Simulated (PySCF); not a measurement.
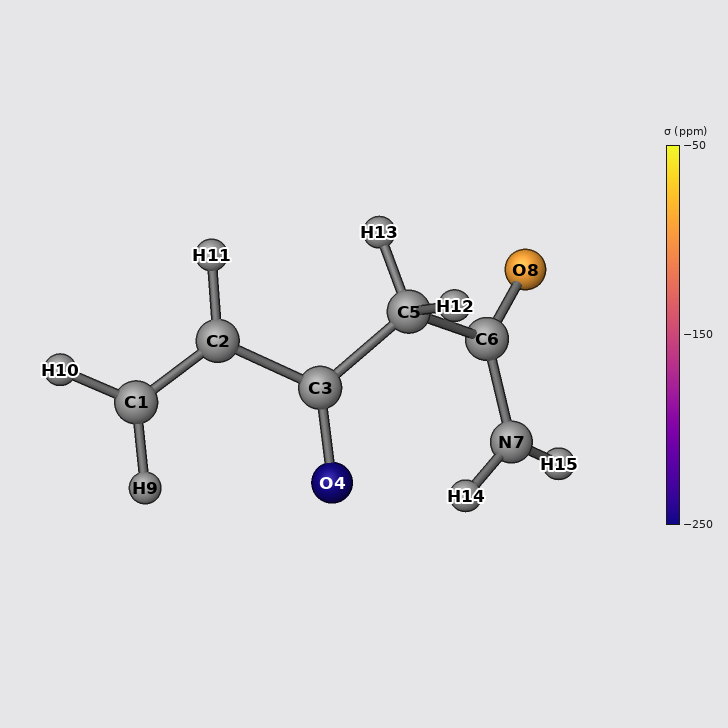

Atoms are coloured by their isotropic NMR shieldings (O only, the others grey). The geometry was computed by an optimisation with PBE0-D3(BJ)/def2-SVP. No frequency run is at hand to confirm it as a minimum. Properties computed with GIAO ωB97X-D/pcSseg-1 NMR shielding, non-relativistic, gas phase (PySCF 2.14.0).

Give the isotropic NMR shieldings of the O atoms atom by atom.

```tsv
atom	σ (ppm)
O4	−248.0
O8	−91.3
```

Run time: the wB97X-D/pcSseg-1 NMR shielding run behind this (15 atoms in its input) took 45 s of wall time on one thread (processor not recorded).
